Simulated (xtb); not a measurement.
**doublet C5H9N+ at 3 levels**

Wanted: a comparison of 3 runs (GFN2-xTB, GFN0-xTB, GFN1-xTB) of doublet C5H9N+. 

Program for the calculation: xtb 6.7.1.

8 further runs of the same task are left out: 8 set aside as unsound or not needed.

### 1 The molecule

C5H9N+ has 15 atoms, charge +1, and is taken as a doublet. As SMILES of the parent species, `C=CN=C(C)C`. The coordinates come from a GFN2-xTB relaxation. This is one conformer, not always the lowest. That shape belongs to the parent species and isn't relaxed for this state.

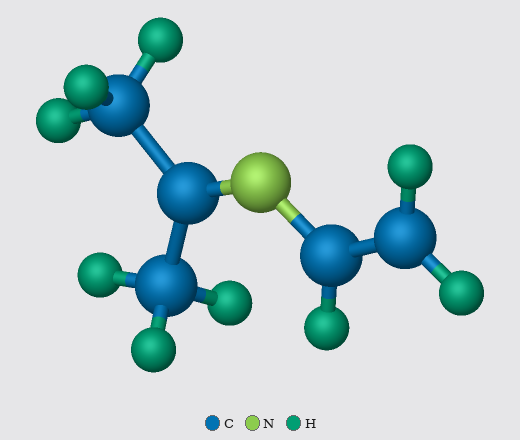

The structure, seen from a chosen angle (carbon blue, nitrogen green, hydrogen teal).

### 2 Energy and forces at GFN2-xTB (run 1)

The input, in.coord:

```
$coord angs
    -0.1883300    -2.4009700     1.5396900  C
    -0.3967700    -1.1724100     1.0773700  C
     0.3515100    -0.7030000     0.0208600  N
     0.2155400     0.4544500    -0.4829300  C
     1.1205400     0.7946000    -1.6296900  C
    -0.7676800     1.5078100    -0.0314400  C
     0.5608000    -3.0323400     1.0955400  H
    -0.7546000    -2.7994400     2.3625900  H
    -1.1576400    -0.5369600     1.5325600  H
     2.1584300     0.7054900    -1.3145100  H
     0.9697600     0.0808800    -2.4373500  H
     0.9450100     1.7990200    -2.0024500  H
    -0.5827400     1.7707400     1.0100600  H
    -0.6876800     2.4054300    -0.6364300  H
    -1.7861600     1.1267100    -0.1038600  H
$end
```

Command:

```sh
$ xtb --chrg 1 -u 1 --grad -P 1 -- in.coord | tee xtb.out
```

Log:

```text
* xtb version 6.7.1
[...]
          :  # basis functions                  33          :
[...]
          :  # electrons                        33          :
[...]
          :  Hamiltonian                  GFN2-xTB          :
[...]
          :  net charge                          1          :
          :  unpaired electrons                  1          :
[...]
   *** convergence criteria satisfied after 13 iterations ***
[...]
         ::                     SUMMARY                     ::
         :::::::::::::::::::::::::::::::::::::::::::::::::::::
         :: total energy             -17.683193841949 Eh    ::
         :: gradient norm              0.060953810483 Eh/a0 ::
         :: HOMO-LUMO gap              3.513022838546 eV    ::
         ::.................................................::
         :: SCC energy               -17.983715745284 Eh    ::
         :: -> isotropic ES            0.091321471521 Eh    ::
         :: -> anisotropic ES         -0.014781910089 Eh    ::
         :: -> anisotropic XC          0.016960497864 Eh    ::
         :: -> dispersion             -0.007057913040 Eh    ::
         :: repulsion energy           0.300521903335 Eh    ::
         :: add. restraining           0.000000000000 Eh    ::
         :: total charge               1.000000000000 e     ::
         :::::::::::::::::::::::::::::::::::::::::::::::::::::
[...]
        17        1.2761           -0.5993508             -16.3092 (HOMO)
        18                         -0.4702496             -12.7961 (LUMO)
[...]
     #   Z          covCN         q      C6AA      α(0)
     1   6 C        2.847    -0.045    29.118     8.844
     2   6 C        2.851     0.054    26.773     8.480
     3   7 N        1.848    -0.041    22.749     7.069
     4   6 C        2.900     0.152    24.696     8.148
     5   6 C        3.764    -0.135    23.145     6.857
     6   6 C        3.753    -0.128    23.025     6.842
     7   1 H        0.926     0.141     1.457     1.888
     8   1 H        0.926     0.128     1.553     1.949
     9   1 H        0.924     0.137     1.481     1.903
    10   1 H        0.925     0.137     1.482     1.904
    11   1 H        0.925     0.138     1.478     1.901
    12   1 H        0.925     0.107     1.723     2.053
    13   1 H        0.925     0.122     1.601     1.979
    14   1 H        0.925     0.114     1.663     2.017
[...]
          | TOTAL ENERGY              -17.683193841949 Eh   |
          | GRADIENT NORM               0.060953810483 Eh/α |
          | HOMO-LUMO GAP               3.513022838546 eV   |
           -------------------------------------------------
[...]
```

Standard error:

```text
normal termination of xtb
```

Run time: 0.038 s. Hardware: 1 thread of Intel Xeon Platinum 8375C at 2.90GHz (Ice Lake), shared host.

### 3 Energy and forces at GFN0-xTB (run 2)

The input, .CHRG:

```
1
```

The input, .UHF:

```
1
```

The input, mol.xyz:

```xyz
15

C     -0.18833000    -2.40097000     1.53969000
C     -0.39677000    -1.17241000     1.07737000
N      0.35151000    -0.70300000     0.02086000
C      0.21554000     0.45445000    -0.48293000
C      1.12054000     0.79460000    -1.62969000
C     -0.76768000     1.50781000    -0.03144000
H      0.56080000    -3.03234000     1.09554000
H     -0.75460000    -2.79944000     2.36259000
H     -1.15764000    -0.53696000     1.53256000
H      2.15843000     0.70549000    -1.31451000
H      0.96976000     0.08088000    -2.43735000
H      0.94501000     1.79902000    -2.00245000
H     -0.58274000     1.77074000     1.01006000
H     -0.68768000     2.40543000    -0.63643000
H     -1.78616000     1.12671000    -0.10386000
```

Command:

```sh
$ xtb --grad --gfn0 -- mol.xyz | tee out.txt
```

Log:

```text
* xtb version 6.7.1
[...]
          :  # basis functions                  42          :
[...]
          :  # electrons                        33          :
[...]
 Zeroth order Hamiltonian       ...        0 min,  0.001 sec ( 13.954%)
[...]
         ::                     SUMMARY                     ::
         :::::::::::::::::::::::::::::::::::::::::::::::::::::
         :: total energy             -16.740318051806 Eh    ::
         :: gradient norm              0.084085685857 Eh/a0 ::
         :: HOMO-LUMO gap              3.538764030630 eV    ::
         ::.................................................::
         :: H0 energy                -18.318071478791 Eh    ::
         :: repulsion energy           0.312331370359 Eh    ::
         :: electrostat energy         1.293005060035 Eh    ::
         :: -> Gsolv                   0.000000000000 Eh    ::
         ::    -> Gsasa                0.000000000000 Eh    ::
         ::    -> Gshift               0.000000000000 Eh    ::
         :: dispersion energy         -0.003641345454 Eh    ::
         :: short-range corr.         -0.023941657954 Eh    ::
         :: add. restraining           0.000000000000 Eh    ::
         :: total charge               1.000000000000 e     ::
         :::::::::::::::::::::::::::::::::::::::::::::::::::::
[...]
        17        1.1438           -0.4275091             -11.6331 (HOMO)
        18                         -0.2974619              -8.0944 (LUMO)
[...]
     #   Z          covCN         q      C6AA      α(0)
     1   6 C        2.847    -0.335    39.540    10.273
     2   6 C        2.851     0.386    21.633     7.599
     3   7 N        1.848    -0.657    39.553     9.356
     4   6 C        2.900     0.493    19.914     7.294
     5   6 C        3.764    -0.432    33.672     8.371
     6   6 C        3.753    -0.503    35.980     8.656
     7   1 H        0.926     0.294     0.727     1.334
     8   1 H        0.926     0.249     0.882     1.469
     9   1 H        0.924     0.084     1.943     2.180
    10   1 H        0.925     0.256     0.855     1.446
    11   1 H        0.925     0.256     0.855     1.446
    12   1 H        0.925     0.210     1.051     1.603
    13   1 H        0.925     0.236     0.935     1.512
    14   1 H        0.925     0.230     0.958     1.530
[...]
          | TOTAL ENERGY              -16.740318051806 Eh   |
          | GRADIENT NORM               0.084085685857 Eh/α |
          | HOMO-LUMO GAP               3.538764030630 eV   |
           -------------------------------------------------
[...]
```

Standard error:

```text
normal termination of xtb
```

It took 0.033 s on 1 thread of Intel Xeon Platinum 8375C at 2.90GHz (Ice Lake), shared host.

### 4 Energy and forces at GFN1-xTB (run 3)

in.coord is that of step 2.

Command:

```sh
$ xtb in.coord --json --gfn 1 --grad -c 1 --uhf 1 > in.out 2> xtb.err
```

Log:

```text
* xtb version 6.7.1
[...]
          :  # basis functions                  42          :
[...]
          :  # electrons                        33          :
[...]
          :  Hamiltonian                  GFN1-xTB          :
[...]
          :  net charge                          1          :
          :  unpaired electrons                  1          :
[...]
   *** convergence criteria satisfied after 15 iterations ***
[...]
         ::                     SUMMARY                     ::
         :::::::::::::::::::::::::::::::::::::::::::::::::::::
         :: total energy             -18.041880589607 Eh    ::
         :: gradient norm              0.056758747882 Eh/a0 ::
         :: HOMO-LUMO gap              3.613211647074 eV    ::
         ::.................................................::
         :: SCC energy               -18.326618781331 Eh    ::
         :: -> electrostatic           0.112229748590 Eh    ::
         :: repulsion energy           0.289929355002 Eh    ::
         :: dispersion energy         -0.005191163279 Eh    ::
         :: halogen bond corr.         0.000000000000 Eh    ::
         :: add. restraining           0.000000000000 Eh    ::
         :: total charge               1.000000000000 e     ::
         :::::::::::::::::::::::::::::::::::::::::::::::::::::
[...]
        17        1.4718           -0.6390458             -17.3893 (HOMO)
        18                         -0.5062627             -13.7761 (LUMO)
[...]
     #   Z sym  total        # sym  WBO       # sym  WBO       # sym  WBO
 ---------------------------------------------------------------------------
     1   6 C    3.710 --     2 C    1.664     8 H    0.970     7 H    0.966
     2   6 C    3.809 --     1 C    1.664     3 N    1.165     9 H    0.923
     3   7 N    2.923 --     4 C    1.603     2 C    1.165
     4   6 C    3.777 --     3 N    1.603     5 C    1.031     6 C    0.984
     5   6 C    3.931 --     4 C    1.031    12 H    0.982    10 H    0.928
                            11 H    0.926
     6   6 C    3.903 --     4 C    0.984    14 H    0.977    15 H    0.940
                            13 H    0.938
     7   1 H    0.987 --     1 C    0.966
     8   1 H    0.991 --     1 C    0.970
     9   1 H    0.958 --     2 C    0.923
    10   1 H    0.976 --     5 C    0.928
    11   1 H    0.976 --     5 C    0.926
[...]
          | TOTAL ENERGY              -18.041880589607 Eh   |
          | GRADIENT NORM               0.056758747882 Eh/α |
          | HOMO-LUMO GAP               3.613211647074 eV   |
           -------------------------------------------------
[...]
```

Standard error:

```text
normal termination of xtb
```

It took 0.042 s on 1 thread of Intel Xeon Platinum 8375C at 2.90GHz (Ice Lake), shared host.

### 5 Overview of the runs

```tsv
run	level	energy (Eh)	HOMO energy (eV)	LUMO energy (eV)	dispersion energy (kJ/mol)	wall time
1	GFN2-xTB	-17.683194	-16.31	-12.80	-18.53	0.038 s
2	GFN0-xTB	-16.740318	-11.63	-8.09	-9.56	0.033 s
3	GFN1-xTB	-18.041881	-17.39	-13.78	-13.63	0.042 s
```

### 6 What came out

| quantity | value |
| --- | --- |
| run 3: total energy | -18.04188 Eh |
| run 3: HOMO energy (partly filled) | -17.39 eV |
| run 3: LUMO energy | -13.78 eV |
| run 3: dispersion energy | -13.63 kJ/mol |
| run 3: largest force on an atom | 1.741 eV/Å |

**Reading.** Force-field and semi-empirical energies have zeros of their own, so their totals don't compare. All runs together took 0.11 s, the longest 0.042 s.
